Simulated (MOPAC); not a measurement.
**Property calculation of CH3Cl2FSSi (part 1 of 2)**

CH3Cl2FSSi, SMILES CS[Si](F)(Cl)Cl, computed with PM6-D3, closed shell, dispersion D3, COSMO solvent (MOPAC 23.2.5).

Some settings of this run were made unusual or wrong on purpose. The geometry: force field.

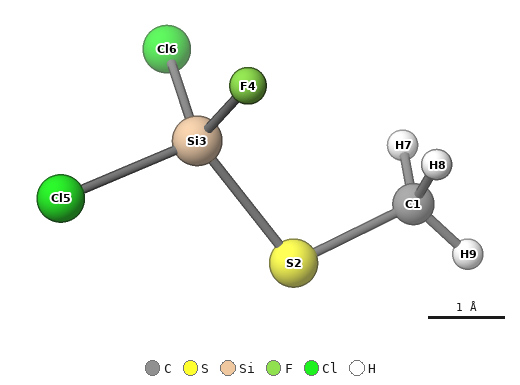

The structure (ball-and-stick view, seen at a tilt; atoms are numbered from 1 in the order of the input). Bond lengths as drawn: Cl–Si 2.05 to 2.06 Å, C–H 1.04 to 1.12 Å, C–S 1.80 Å, F–Si 1.50 Å and S–Si 2.16 Å.

Input (run.mop):
```
PM6-D3 1SCF EPS=0 ENPART ITRY=95 MULLIK DENSITY PRTINT AUX(PRECISION=6) THREADS=1
CH3Cl2FSSi charge 0

C     0.000000  0    0.000000  0    0.000000  0   0   0   0
S     1.799116  1    0.000000  0    0.000000  0   1   0   0
Si    2.160141  1  104.466860  1    0.000000  0   2   1   0
F     1.504202  1  108.806090  1  -53.150450  1   3   2   1
Cl    2.055665  1  110.400010  1  119.931140  1   3   4   2
Cl    2.052759  1  112.827290  1  118.828590  1   3   4   5
H     1.124053  1  108.483270  1  -59.646100  1   1   2   3
H     1.092288  1  107.018760  1 -116.105950  1   1   7   2
H     1.039026  1  112.864150  1  117.609440  1   1   8   7
```

Launch command:
```bash
mopac run.mop
```

What the program printed:
```
MOPAC v23.2.5
PM6-D3 CALCULATION RESULTS

 *  PM6-D3     - CORRECT DISPERSION USING D3 METHOD
 *  EPS=0      - USE COSMO IMPLICIT SOLVATION MODEL
 *  1SCF       - DO 1 SCF AND THEN STOP
 *  THREADS=1  - MULTI-THREADING NOT USED
 *  ITRY=      - DO A MAXIMUM OF    95 ITERATIONS FOR SCF
 *  PRTINT     - INTERATOMIC DISTANCES TO BE PRINTED
 *  AUX        - OUTPUT AUXILIARY INFORMATION
 *  ENPART     - ENERGY TO BE PARTITIONED INTO COMPONENTS
 *  DENSITY    - FINAL DENSITY MATRIX TO BE PRINTED
 *  MULLIK     - THE MULLIKEN ANALYSIS TO BE PERFORMED
PM6-D3 1SCF EPS=0 ENPART ITRY=95 MULLIK DENSITY PRTINT AUX(PRECISION=6) THREADS=1
 CH3Cl2FSSi charge 0

  ATOM    CHEMICAL      BOND LENGTH      BOND ANGLE     TWIST ANGLE
 NUMBER    SYMBOL       (ANGSTROMS)      (DEGREES)       (DEGREES)
   (I)                     NA:I           NB:NA:I       NC:NB:NA:I       NA    NB    NC
     1       C          0.00000000       0.0000000       0.0000000        0     0     0
     2       S          1.79911600  *    0.0000000       0.0000000        1     0     0
     3      Si          2.16014100  *  104.4668600  *    0.0000000        2     1     0
     4       F          1.50420200  *  108.8060900  *  -53.1504500  *     3     2     1
     5      Cl          2.05566500  *  110.4000100  *  119.9311400  *     3     4     2
     6      Cl          2.05275900  *  112.8272900  *  118.8285900  *     3     4     5
     7       H          1.12405300  *  108.4832700  *  -59.6461000  *     1     2     3
     8       H          1.09228800  *  107.0187600  * -116.1059500  *     1     7     2
     9       H          1.03902600  *  112.8641500  *  117.6094400  *     1     8     7

          CARTESIAN COORDINATES

    NO.       ATOM           X           Y           Z

     1         C          0.0000      0.0000      0.0000
     2         S          1.7991      0.0000      0.0000
     3        Si          2.3388      2.0916      0.0000
     4         F          1.6330      2.7745     -1.1394
     5        Cl          4.3761      2.2673     -0.2106
     6        Cl          1.8747      2.9055      1.8265
     7         H         -0.3564      0.5387      0.9199
     8         H         -0.3345      0.5825     -0.8613
     9         H         -0.4102     -0.9543      0.0259

           Empirical Formula: C H3 S Si F Cl2  =     9 atoms

      MOLECULAR POINT GROUP   :   C1

      RHF CALCULATION, NO. OF DOUBLY OCCUPIED LEVELS = 19

            INTERATOMIC DISTANCES

                  C  1       S  2      Si  3       F  4      Cl  5      Cl  6
 ------------------------------------------------------------------------------
     C    1   0.000000
     S    2   1.799116   0.000000
    Si    3   3.137642   2.160141   0.000000
     F    4   3.415114   3.003957   1.504202   0.000000
    Cl    5   4.933040   3.438845   2.055665   2.940076   0.000000
    Cl    6   3.910579   3.432755   2.052759   2.978635   3.288436   0.000000
     H    7   1.124053   2.404696   3.243687   3.632818   5.163507   3.376563
     H    8   1.092288   2.373530   3.188414   2.958658   5.044968   4.183498
     H    9   1.039026   2.406721   4.103053   4.408704   5.774306   4.833299

                  H  7       H  8       H  9
 ------------------------------------------
     H    7   0.000000
     H    8   1.781937   0.000000
     H    9   1.741041   1.776121   0.000000

 -------------------------------------------------------------------------------
 PM6-D3 1SCF EPS=0 ENPART ITRY=95 MULLIK DENSITY PRTINT AUX(PRECISION=6) THREADS=1
 CH3Cl2FSSi charge 0

     1SCF WAS SPECIFIED, SO BFGS WAS NOT USED
     SCF FIELD WAS ACHIEVED

                              PM6-D3 CALCULATION

          FINAL HEAT OF FORMATION =       -177.53721 KCAL/MOL =    -742.81568 KJ/MOL
          VAN DER WAALS AREA      =        155.53 SQUARE ANGSTROMS

          DIELECTRIC ENERGY       =          0.20481 EV

          IONIZATION POTENTIAL    =          9.150396 EV
          HOMO LUMO ENERGIES (EV) =         -9.150 -1.104
          NO. OF FILLED LEVELS    =         19
          MOLECULAR WEIGHT        =        165.0846         POINT GROUP:  C1

          MOLECULAR DIMENSIONS (Angstroms)

            Atom       Atom       Distance
            H     9   Cl     5     5.77431
           Cl     6    S     2     3.03238
            S     2    F     4     2.33946

          SCF CALCULATIONS        =          2

          WALL-CLOCK TIME         =      0.039 SECONDS
          COMPUTATION TIME        =      0.041 SECONDS

  ATOM    CHEMICAL      BOND LENGTH      BOND ANGLE     TWIST ANGLE
 NUMBER    SYMBOL       (ANGSTROMS)      (DEGREES)       (DEGREES)
   (I)                     NA:I           NB:NA:I       NC:NB:NA:I       NA    NB    NC
     1       C          0.00000000       0.0000000       0.0000000        0     0     0
     2       S          1.79911600  *    0.0000000       0.0000000        1     0     0
     3      Si          2.16014100  *  104.4668600  *    0.0000000        2     1     0
     4       F          1.50420200  *  108.8060900  *  -53.1504500  *     3     2     1
     5      Cl          2.05566500  *  110.4000100  *  119.9311400  *     3     4     2
     6      Cl          2.05275900  *  112.8272900  *  118.8285900  *     3     4     5
     7       H          1.12405300  *  108.4832700  *  -59.6461000  *     1     2     3
     8       H          1.09228800  *  107.0187600  * -116.1059500  *     1     7     2
     9       H          1.03902600  *  112.8641500  *  117.6094400  *     1     8     7

                             CARTESIAN COORDINATES

   1    C        0.000000000     0.000000000     0.000000000
   2    S        1.799116000     0.000000000     0.000000000
   3   Si        2.338762389     2.091647895     0.000000000
   4    F        1.633041931     2.774506911    -1.139423475
   5   Cl        4.376051174     2.267311906    -0.210606637
   6   Cl        1.874710063     2.905510540     1.826500081
   7    H       -0.356355980     0.538727489     0.919933832
   8    H       -0.334534202     0.582483502    -0.861332057
   9    H       -0.410177765    -0.954283481     0.025928125

            INTERATOMIC DISTANCES

                  C  1       S  2      Si  3       F  4      Cl  5      Cl  6
 ------------------------------------------------------------------------------
     C    1   0.000000
     S    2   1.799116   0.000000
    Si    3   3.137642   2.160141   0.000000
     F    4   3.415114   3.003957   1.504202   0.000000
    Cl    5   4.933040   3.438845   2.055665   2.940076   0.000000
    Cl    6   3.910579   3.432755   2.052759   2.978635   3.288436   0.000000
     H    7   1.124053   2.404696   3.243687   3.632818   5.163507   3.376563
     H    8   1.092288   2.373530   3.188414   2.958658   5.044968   4.183498
     H    9   1.039026   2.406721   4.103053   4.408704   5.774306   4.833299

                  H  7       H  8       H  9
 ------------------------------------------
     H    7   0.000000
     H    8   1.781937   0.000000
     H    9   1.741041   1.776121   0.000000

           Empirical Formula: C H3 S Si F Cl2  =     9 atoms

      MOLECULAR POINT GROUP   :   C1

                  EIGENVALUES
 -42.28981 -29.95641 -26.38966 -26.10858 -23.87472 -18.57813 -16.98924 -16.95535
 -15.74608 -15.52654 -15.19412 -13.68292 -13.27841 -12.47034 -12.17566 -11.68909
 -11.43440  -9.96442  -9.15040  -1.10365  -0.80364   0.03813   0.08896   0.68788
   0.82477   0.86254   1.03387   1.43912   1.98384   2.12240   2.17458   2.21958
   2.73673   3.48291   4.22187   4.62717   5.50215  87.58267  87.70878  87.73903
  88.33308  88.33585  88.58342  88.63010  88.78395  89.10142  89.12082

              NET ATOMIC CHARGES AND DIPOLE CONTRIBUTIONS

  ATOM NO.   TYPE          CHARGE      No. of ELECS.   s-Pop       p-Pop       d-Pop
    1          C          -0.487495        4.4875     1.09057     3.39692
    2          S          -0.068428        6.0684     1.91108     4.05040     0.10695
    3         Si           0.583439        3.4166     1.02303     1.21992     1.17361
    4          F          -0.242096        7.2421     1.91719     5.32490
    5         Cl          -0.122408        7.1224     1.99338     5.12679     0.00224
    6         Cl          -0.145688        7.1457     1.99332     5.15008     0.00229
    7          H           0.156722        0.8433     0.84328
    8          H           0.157696        0.8423     0.84230
    9          H           0.168258        0.8317     0.83174
 DIPOLE           X         Y         Z       TOTAL
 POINT-CHG.    -0.674    -0.655     0.232     0.968
 HYBRID        -0.810     0.086    -0.332     0.879
 SUM           -1.484    -0.569    -0.100     1.593

                     DENSITY MATRIX IS

               S  C  1   PX  C  1   PY  C  1   PZ  C  1    S  S  2   PX  S  2
 ------------------------------------------------------------------------------
  S  C    1   1.090573
 PX  C    1  -0.037602   1.043677
 PY  C    1  -0.004582   0.000783   1.181491
 PZ  C    1  -0.004009   0.004431   0.005800   1.171755
  S  S    2   0.069530   0.184453  -0.003487   0.000168   1.911081
 PX  S    2  -0.436587  -0.836350   0.023355  -0.003860   0.158570   0.937693
 PY  S    2  -0.001165   0.047611   0.069573   0.003023  -0.150116  -0.066551
 PZ  S    2  -0.002336  -0.008593   0.000001   0.055934   0.002678  -0.002629
 X2  S    2   0.077016   0.159838   0.011981   0.001268  -0.007948  -0.169562
 XZ  S    2   0.000290  -0.001339  -0.000919  -0.084519   0.000353   0.000374
 Z2  S    2  -0.042513  -0.089867   0.015519  -0.000629   0.017176   0.098164
 YZ  S    2  -0.000287  -0.000474   0.000251  -0.007768   0.001005  -0.000095
 XY  S    2  -0.002921  -0.010010  -0.085814  -0.000433  -0.015083   0.006394
  S Si    3  -0.000558  -0.016567  -0.025065   0.000124   0.071471   0.055244
 PX Si    3  -0.055304  -0.057452  -0.035914   0.001808  -0.020329   0.095148
 PY Si    3  -0.001704   0.058654   0.002418   0.000451  -0.248125  -0.106006
 PZ Si    3  -0.001790   0.000442   0.001676   0.001711   0.000888  -0.002276
 X2 Si    3   0.036486   0.080495   0.030837  -0.001367  -0.096115  -0.089441
 XZ Si    3  -0.002733  -0.006690   0.000149  -0.000907   0.007999   0.006688
 Z2 Si    3  -0.001478   0.005905   0.003128  -0.001476  -0.035864  -0.013175
 YZ Si    3  -0.001011  -0.000291  -0.002083   0.014901  -0.004973   0.000944
 XY Si    3   0.022993   0.058203   0.002542  -0.000650  -0.000736  -0.072699
  S  F    4  -0.004821  -0.004935  -0.001172   0.002528   0.011551   0.006230
 PX  F    4   0.015800   0.017789   0.010973   0.001479   0.002944  -0.009228
 PY  F    4   0.012593   0.005032   0.005064  -0.004143   0.019557  -0.000416
 PZ  F    4  -0.004255   0.003714   0.000483   0.002890   0.007321   0.003327
  S Cl    5   0.002320   0.002285   0.002095  -0.000045   0.000411  -0.002543
 PX Cl    5  -0.024396  -0.034104  -0.018431  -0.000311   0.002025  -0.003380
 PY Cl    5  -0.024899  -0.058449  -0.001163   0.000039   0.051596  -0.012442
 PZ Cl    5   0.004215   0.003885   0.001779  -0.001918   0.000622  -0.000235
 X2 Cl    5   0.001001   0.001651   0.000002  -0.000043   0.000489  -0.000863
 XZ Cl    5   0.000158   0.000257   0.000023  -0.000207  -0.001146  -0.000720
 Z2 Cl    5   0.000686   0.001660   0.000082   0.000038  -0.006873  -0.003453
 YZ Cl    5   0.000251   0.000532   0.000004  -0.000017  -0.001229  -0.000837
 XY Cl    5  -0.001603  -0.004097   0.000206  -0.000027   0.013519   0.007353
  S Cl    6  -0.000836  -0.000410   0.000327  -0.000961   0.001937   0.000446
 PX Cl    6   0.021407   0.017893   0.012340   0.001949   0.003926  -0.006361
 PY Cl    6   0.007394  -0.007707   0.003836   0.005934   0.026296  -0.001382
 PZ Cl    6   0.007052   0.001939  -0.005194   0.006195  -0.019406  -0.006069
 X2 Cl    6  -0.000944  -0.000949  -0.000278  -0.000679  -0.008454  -0.000333
 XZ Cl    6   0.003000   0.001323   0.002533   0.000734   0.000020  -0.002900
 Z2 Cl    6  -0.001276   0.000369  -0.001128  -0.002100  -0.001717   0.000310

               S  C  1   PX  C  1   PY  C  1   PZ  C  1    S  S  2   PX  S  2
 ------------------------------------------------------------------------------
 YZ Cl    6   0.003046   0.001233   0.002266   0.000989   0.010405   0.000194
 XY Cl    6   0.004785   0.001507   0.003242   0.003432  -0.000313  -0.003929
  S  H    7   0.484790  -0.246156   0.413585   0.706947   0.012655   0.004650
  S  H    8   0.506541  -0.250779   0.433382  -0.678181   0.012790   0.000985
  S  H    9   0.536943  -0.285044  -0.769009   0.000864  -0.003773  -0.010324

              PY  S  2   PZ  S  2   X2  S  2   XZ  S  2   Z2  S  2   YZ  S  2
```
